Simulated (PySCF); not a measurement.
# NMR shielding calculation, with input and output: C2H8N2

- system: C2H8N2 (Ethylenediamine), SMILES NCCN
- method: GIAO B3LYP/pcSseg-1 NMR shielding, non-relativistic, gas phase (PySCF 2.14.0)

The geometry comes from this level: GFN2-xTB, MD frame at 7500 fs, 500 K. Figures and captions count atoms from 1; the log counts them from 0 in places.

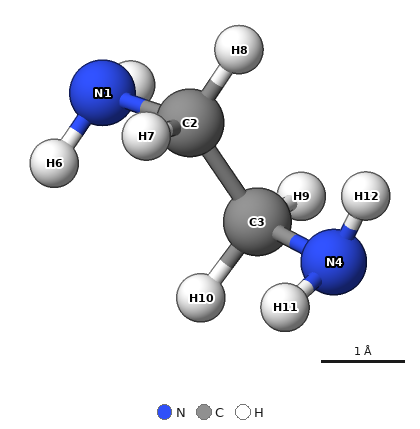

Fig. 1: The input geometry (ball-and-stick view, seen at a tilt; atoms are numbered from 1 in the order of the input). Bond lengths as drawn: C–C 1.52 Å, C–H 1.10 to 1.15 Å, C–N 1.46 to 1.51 Å and H–N 0.98 to 1.04 Å.

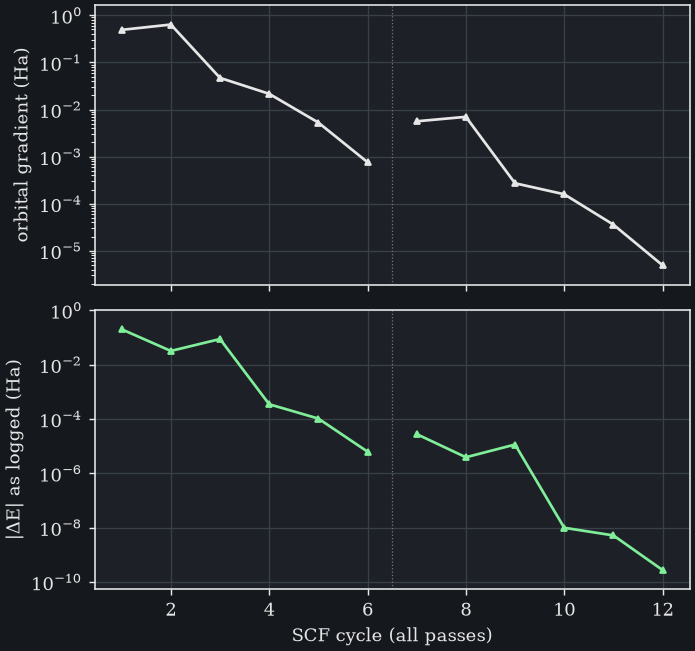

Fig. 2: Convergence of the self-consistent field: orbital gradient and size of the energy change against the SCF cycle. The dotted line marks the change from a coarse to the final integration grid. The first 6 cycles use a coarse grid, the final grid takes over at cycle 7, and the field converges after 12 cycles in all.

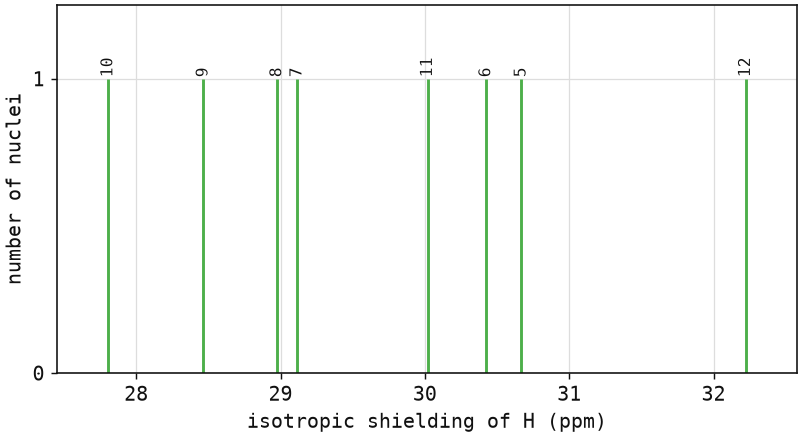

Fig. 3: Isotropic shieldings of the hydrogen nuclei in this fixed geometry, labelled by atom number; shielding grows to the right, so chemical shift grows to the left. The least shielded is H10 (27.8 ppm), the most shielded H12 (32.2 ppm).

The input and output of the run follow.

### Input file
```
{"job": {"kind": "nmr", "xc": "B3LYP", "basis": "pcSseg-1", "pop": false}, "charge": 0, "multiplicity": 1}
N     -5.766627    -1.828731     6.739503
C     -5.248623    -0.615222     6.008470
C     -5.974206     0.645459     6.464555
N     -5.621339     1.815069     5.667262
H     -5.804357    -1.727241     7.749224
H     -6.720046    -1.835161     6.326955
H     -5.353671    -0.836140     4.928700
H     -4.153708    -0.569005     6.080627
H     -5.734418     0.793373     7.533532
H     -7.096299     0.560781     6.219097
H     -6.165969     1.712367     4.791359
H     -4.655970     1.757791     5.532579
```

The first line tells a small driver script what to run in PySCF; the rest is the geometry in Å.

Launch command:
```bash
OMP_NUM_THREADS=1 python <driver script> task.json out
```

### Output
```
coarse grid: 9256 points
cycle   1  E = -190.3982226263  dE =  1.986e-01  |g| = 4.909e-01  |ddm| = 2.799e+00
cycle   2  E = -190.3665547433  dE =  3.167e-02  |g| = 6.363e-01  |ddm| = 1.036e+00
cycle   3  E = -190.4534953200  dE = -8.694e-02  |g| = 4.690e-02  |ddm| = 5.648e-01
cycle   4  E = -190.4538404958  dE = -3.452e-04  |g| = 2.152e-02  |ddm| = 4.236e-02
cycle   5  E = -190.4539429451  dE = -1.024e-04  |g| = 5.277e-03  |ddm| = 1.988e-02
cycle   6  E = -190.4539491609  dE = -6.216e-06  |g| = 7.605e-04  |ddm| = 4.323e-03
final grid: 87376 points
cycle   7  E = -190.4812550795  dE = -2.745e-05  |g| = 5.621e-03  |ddm| = 1.685e-02
cycle   8  E = -190.4812512225  dE =  3.857e-06  |g| = 6.986e-03  |ddm| = 1.061e-02
cycle   9  E = -190.4812625722  dE = -1.135e-05  |g| = 2.715e-04  |ddm| = 5.765e-03
cycle  10  E = -190.4812625819  dE = -9.780e-09  |g| = 1.585e-04  |ddm| = 2.963e-04
cycle  11  E = -190.4812625871  dE = -5.117e-09  |g| = 3.591e-05  |ddm| = 1.401e-04
cycle  12  E = -190.4812625873  dE = -2.712e-10  |g| = 4.916e-06  |ddm| = 3.241e-05
converged SCF energy = -190.4812625873

GIAO shielding tensors (ppm)
atom      isotropic    diamagn.    paramagn.     s11        s22        s33       span
  0 N      213.173     300.859     -87.686    194.823    197.423    247.273     52.451
  1 C      120.889     250.520    -129.631     92.800    109.781    160.085     67.284
  2 C      117.786     259.713    -141.927     86.676    120.950    145.733     59.058
  3 N      220.197     335.828    -115.632    192.553    215.346    252.691     60.139
  4 H       30.669      20.356      10.314     25.661     28.034     38.313     12.652
  5 H       30.424      20.992       9.432     23.319     29.818     38.136     14.817
  6 H       29.116      39.291     -10.175     25.758     29.233     32.357      6.599
  7 H       28.976      37.785      -8.808     25.575     28.860     32.494      6.918
  8 H       28.466      26.777       1.689     24.295     29.140     31.962      7.666
  9 H       27.806      25.211       2.595     23.736     28.136     31.545      7.809
 10 H       30.019      42.005     -11.986     23.789     28.552     37.717     13.928
 11 H       32.223      49.384     -17.161     25.802     30.853     40.014     14.212
```

### Summary

| quantity | value |
| --- | --- |
| outcome | converged |
| total energy | −190.481263 hartree |
| HOMO | −6.16 eV |
| LUMO | 0.75 eV |
| dipole moment | 0.64 D |
| isotropic shielding, N | 213.2 to 220.2 ppm |
| isotropic shielding, C | 117.8 to 120.9 ppm |
| isotropic shielding, H | 27.8 to 32.2 ppm |
| hardware | 1 CPU thread, shared host |
| wall time | 4.9 s |
| peak memory | 0.5 GiB |

Hardware used: one thread of AMD EPYC 7B13. The machine was shared with other jobs.
